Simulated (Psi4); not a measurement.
**Single-point calculation of C3H7B (charge +1) (part 2 of 2)**

The same run, continued: C3H7B, charge +1, multiplicity 2; PBE/6-311++G(3df,3pd), UKS (Psi4 1.11). The geometry is that of the parent species in another charge or spin state. The geometry comes from this level: PBE0-D4/def2-TZVP.

Geometry of the input (Å):
```
C  -1.8112  0.3968  0.9701
C  -0.9428  -0.1247  0.0976
B  0.5568  0.2396  0.1486
C  1.5870  -0.3689  -0.8530
H  -2.8717  0.1584  0.9648
H  -1.4758  1.0927  1.7343
H  -1.3311  -0.8188  -0.6485
H  0.8945  1.0176  1.0018
H  1.2799  -0.1443  -1.8829
H  2.6181  -0.0407  -0.7222
H  1.5617  -1.4648  -0.7902
```

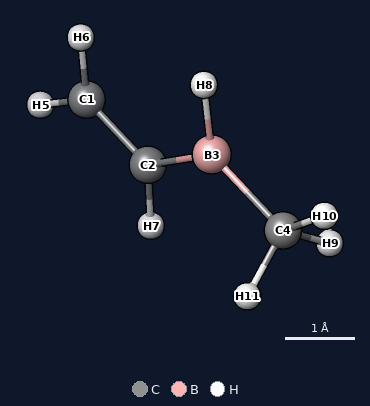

The input geometry (ball-and-stick view, seen at a tilt; atoms are numbered from 1 in the order of the input).

**Output, continued**
```
     157A      2.300962   158A      2.307437   159A      2.348151
     160A      2.371752   161A      2.390583   162A      2.420595
     163A      2.430150   164A      2.439551   165A      2.455758
     166A      2.472076   167A      2.512593   168A      2.555371
     169A      2.563696   170A      2.601286   171A      2.630141
     172A      2.641204   173A      2.646813   174A      2.674279
     175A      2.710006   176A      2.711878   177A      2.744210
     178A      2.753327   179A      2.795992   180A      2.808816
     181A      2.864721   182A      2.906667   183A      2.928364
     184A      2.941563   185A      2.959917   186A      3.016147
     187A      3.035116   188A      3.038283   189A      3.156400
     190A      3.161974   191A      3.212573   192A      3.239687
     193A      3.242513   194A      3.257668   195A      3.308986
     196A      3.367767   197A      3.420939   198A      3.443899
     199A      3.456983   200A      3.485208   201A      3.541623
     202A      3.560394   203A      3.645163   204A      3.658789
     205A      3.760076   206A      3.775518   207A      3.796367
     208A      3.808270   209A      3.828248   210A      3.843619
     211A      3.907665   212A      3.922880   213A      4.005516
     214A      4.100014   215A      4.186441   216A      4.228383
     217A      4.265557   218A      4.319173   219A      4.330063
     220A      4.380571   221A      4.413165   222A      4.439651
     223A      4.456360   224A      4.488535   225A      4.491809
     226A      4.530347   227A      4.591740   228A      4.620820
     229A      4.662269   230A      4.681550   231A      4.702583
     232A      4.721381   233A      4.780588   234A      4.871894
     235A      4.936644   236A      5.004342   237A      5.064706
     238A      5.075351   239A      5.249949   240A      5.291418
     241A      5.599453   242A      5.604592   243A      6.867861
     244A      6.884040   245A      7.026670   246A      7.039898
     247A      7.070187   248A      7.250796   249A      7.359071
     250A      7.362179   251A      7.399450   252A      7.516813
     253A      7.553843   254A      7.615957   255A      7.728203
     256A      7.772264   257A      7.940887   258A      8.037086
     259A      8.056371   260A      8.074491   261A      8.121681
     262A      8.129148   263A      8.177194   264A      8.194750
     265A      8.219773   266A      8.293140   267A      8.344641
     268A      8.350895   269A      8.387058   270A      8.406136
     271A      8.494492   272A      9.061056   273A      9.115279
     274A      9.209142   275A      9.307093   276A      9.457642
     277A      9.465827   278A      9.507772   279A     15.822428
     280A     25.059925   281A     25.675584   282A     25.701997

    Beta Occupied:

       1A    -10.151101     2A    -10.134574     3A    -10.067913
       4A     -6.742235     5A     -0.943808     6A     -0.839332
       7A     -0.753401     8A     -0.678336     9A     -0.624336
      10A     -0.591958    11A     -0.558078    12A     -0.551275
      13A     -0.506893    14A     -0.494843

    Beta Virtual:

      15A     -0.491876    16A     -0.319795    17A     -0.213769
      18A     -0.157460    19A     -0.145222    20A     -0.140937
      21A     -0.111045    22A     -0.108810    23A     -0.098516
      24A     -0.089177    25A     -0.074245    26A     -0.067607
      27A     -0.060672    28A     -0.059348    29A     -0.050216
      30A     -0.039734    31A     -0.034221    32A     -0.032529
      33A     -0.017831    34A     -0.011599    35A     -0.002892
      36A     -0.000468    37A      0.009993    38A      0.016487
      39A      0.018412    40A      0.020307    41A      0.023453
      42A      0.031767    43A      0.050503    44A      0.051778
      45A      0.053522    46A      0.065069    47A      0.069280
      48A      0.081805    49A      0.089651    50A      0.122646
      51A      0.135261    52A      0.155983    53A      0.157040
      54A      0.164588    55A      0.169682    56A      0.192319
      57A      0.194331    58A      0.199517    59A      0.209995
      60A      0.220276    61A      0.235660    62A      0.240468
      63A      0.255434    64A      0.263620    65A      0.278706
      66A      0.292855    67A      0.301008    68A      0.306929
      69A      0.311009    70A      0.335329    71A      0.344845
      72A      0.350301    73A      0.352430    74A      0.364877
      75A      0.367969    76A      0.374662    77A      0.393982
      78A      0.399079    79A      0.410716    80A      0.415996
      81A      0.431079    82A      0.434916    83A      0.462537
      84A      0.479377    85A      0.500371    86A      0.522966
      87A      0.531824    88A      0.538247    89A      0.556563
      90A      0.578242    91A      0.586165    92A      0.591749
      93A      0.615136    94A      0.617296    95A      0.643424
      96A      0.650977    97A      0.667177    98A      0.684581
      99A      0.687263   100A      0.692687   101A      0.728712
     102A      0.734200   103A      0.740853   104A      0.767115
     105A      0.786411   106A      0.805332   107A      0.829150
     108A      0.844548   109A      0.864674   110A      0.896278
     111A      0.925569   112A      0.991587   113A      0.998379
     114A      1.060266   115A      1.065850   116A      1.120911
     117A      1.157826   118A      1.185789   119A      1.189127
     120A      1.227062   121A      1.244455   122A      1.296935
     123A      1.315491   124A      1.328092   125A      1.386879
     126A      1.430934   127A      1.481778   128A      1.508017
     129A      1.510349   130A      1.543910   131A      1.558664
     132A      1.579970   133A      1.597518   134A      1.625039
     135A      1.670731   136A      1.673106   137A      1.701737
     138A      1.712756   139A      1.750683   140A      1.762770
     141A      1.782220   142A      1.830351   143A      1.902147
     144A      1.912122   145A      1.912941   146A      1.961803
     147A      1.981797   148A      2.026492   149A      2.087665
     150A      2.102578   151A      2.119135   152A      2.167683
     153A      2.169797   154A      2.200729   155A      2.234767
     156A      2.259954   157A      2.307752   158A      2.313020
     159A      2.354849   160A      2.384878   161A      2.397758
     162A      2.426822   163A      2.437936   164A      2.449729
     165A      2.475089   166A      2.479177   167A      2.520685
     168A      2.565151   169A      2.576924   170A      2.610745
     171A      2.638717   172A      2.654163   173A      2.656719
     174A      2.698919   175A      2.718606   176A      2.722495
     177A      2.755412   178A      2.766741   179A      2.804165
     180A      2.815944   181A      2.877388   182A      2.917330
     183A      2.936890   184A      2.949809   185A      2.967554
     186A      3.022078   187A      3.046818   188A      3.048287
     189A      3.168280   190A      3.179387   191A      3.227229
     192A      3.252784   193A      3.256518   194A      3.269215
     195A      3.317260   196A      3.376192   197A      3.432043
     198A      3.454189   199A      3.469365   200A      3.494522
     201A      3.550825   202A      3.575430   203A      3.658379
     204A      3.674134   205A      3.780480   206A      3.781622
     207A      3.803226   208A      3.817454   209A      3.836685
     210A      3.851883   211A      3.912763   212A      3.930265
     213A      4.011872   214A      4.107266   215A      4.197837
     216A      4.238046   217A      4.285616   218A      4.325523
     219A      4.339351   220A      4.387529   221A      4.418006
     222A      4.445349   223A      4.466248   224A      4.493509
     225A      4.503232   226A      4.537131   227A      4.602209
     228A      4.628172   229A      4.666771   230A      4.688715
     231A      4.708849   232A      4.727421   233A      4.789040
     234A      4.878483   235A      4.941456   236A      5.011285
     237A      5.072894   238A      5.079715   239A      5.257649
     240A      5.306402   241A      5.605619   242A      5.611507
     243A      6.890063   244A      6.907677   245A      7.053415
     246A      7.066982   247A      7.096293   248A      7.271854
     249A      7.365569   250A      7.369557   251A      7.406429
     252A      7.527520   253A      7.562119   254A      7.620231
     255A      7.736734   256A      7.779390   257A      7.949129
     258A      8.045796   259A      8.056827   260A      8.081837
     261A      8.123998   262A      8.130115   263A      8.187457
     264A      8.202083   265A      8.259220   266A      8.301616
     267A      8.350343   268A      8.356743   269A      8.394403
     270A      8.412838   271A      8.528750   272A      9.064212
     273A      9.124198   274A      9.238385   275A      9.319935
     276A      9.460839   277A      9.475205   278A      9.513584
     279A     15.825334   280A     25.066161   281A     25.678339
     282A     25.707259

    Final Occupation by Irrep:
              A
    DOCC [    14 ]
    SOCC [     1 ]
    NA   [    15 ]
    NB   [    14 ]

  @DF-UKS Final Energy:  -142.80259427920396

   => Energetics <=

    Nuclear Repulsion Energy =             98.7222506107621314
    One-Electron Energy =                -379.1056847110498893
    Two-Electron Energy =                 159.9849678423433375
    DFT Exchange-Correlation Energy =     -22.4041280212595240
    Empirical Dispersion Energy =           0.0000000000000000
    VV10 Nonlocal Energy =                  0.0000000000000000
    Total Energy =                       -142.8025942792039586

  UHF NO Occupations:
  HONO-2 :   13  A 1.9996758
  HONO-1 :   14  A 1.9989223
  HONO-0 :   15  A 1.0000000
  LUNO+0 :   16  A 0.0010777
  LUNO+1 :   17  A 0.0003242
  LUNO+2 :   18  A 0.0001399
  LUNO+3 :   19  A 0.0001047

Computation Completed

Properties will be evaluated at   0.000000,   0.000000,   0.000000 [a0]

Properties computed using the SCF density matrix

 Multipole Moments:

 ------------------------------------------------------------------------------------
     Multipole            Electronic (a.u.)      Nuclear  (a.u.)        Total (a.u.)
 ------------------------------------------------------------------------------------

 L = 1.  Multiply by 2.5417464519 to convert [e a0] to [Debye]
 Dipole X            :         -1.2775150            0.8485777           -0.4289373
 Dipole Y            :          0.5899949           -0.5481407            0.0418542
 Dipole Z            :          1.0032026           -0.8643149            0.1388877
 Magnitude           :                                                    0.4528010

 ------------------------------------------------------------------------------------

	total time  =        344 seconds =       5.73 minutes

    Psi4 run time: 0:05:44.98
```

Timing: the Psi4 run behind this (11 atoms in its input) took 5.8 min on one thread of Intel Xeon 6975P-C (Granite Rapids). The command was `psi4 -i input.dat -o output.dat -n 1`. The host was shared with other jobs.
